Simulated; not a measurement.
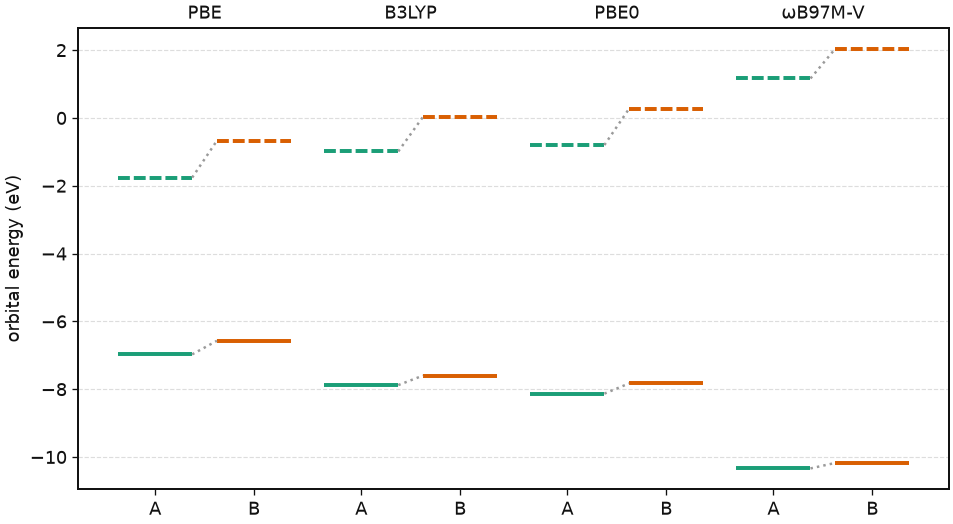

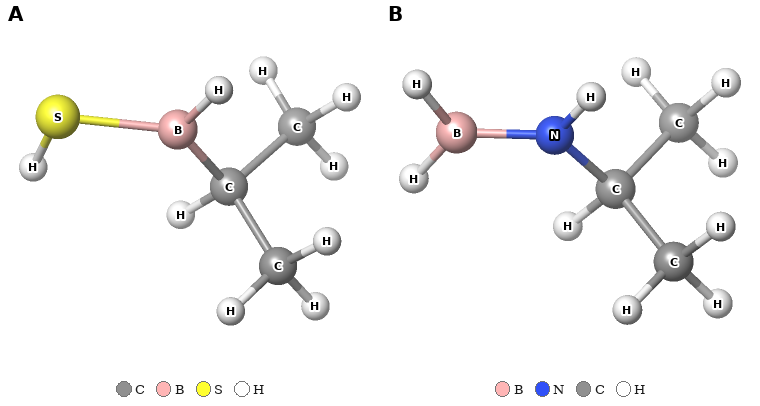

One change: A, C₃H₉BS (SMILES CC(C)BS), becomes B, C₃H₁₀BN (SMILES BNC(C)C). BH₂S (bound through B) on C is replaced by BNH₃ (bound through N). HOMO (solid) and LUMO (dashed) computed in def2-TZVPP at PBE0-D4/def2-TZVP geometries, both minima by their frequencies, gas phase. Empty levels above zero depend strongly on the basis.

What does the change do to HOMO and LUMO?

PBE: the HOMO rises by 0.40 eV, the LUMO rises by 1.09 eV, and the separation goes from 5.21 to 5.90 eV. B3LYP: the HOMO rises by 0.28 eV, the LUMO rises by 1.02 eV, and the separation goes from 6.89 to 7.63 eV. PBE0: the HOMO rises by 0.30 eV, the LUMO rises by 1.07 eV, and the separation goes from 7.33 to 8.10 eV. ωB97M-V: the HOMO rises by 0.16 eV, the LUMO rises by 0.87 eV, and the separation goes from 11.50 to 12.21 eV.

Do the functionals agree on the effect?

They agree on the direction for both levels; the HOMO shift lies between 0.16 and 0.40 eV and the LUMO shift between 0.87 and 1.09 eV, while the separations themselves differ by up to 6.3 eV between functionals.

Caveats: one conformer of each flexible molecule.
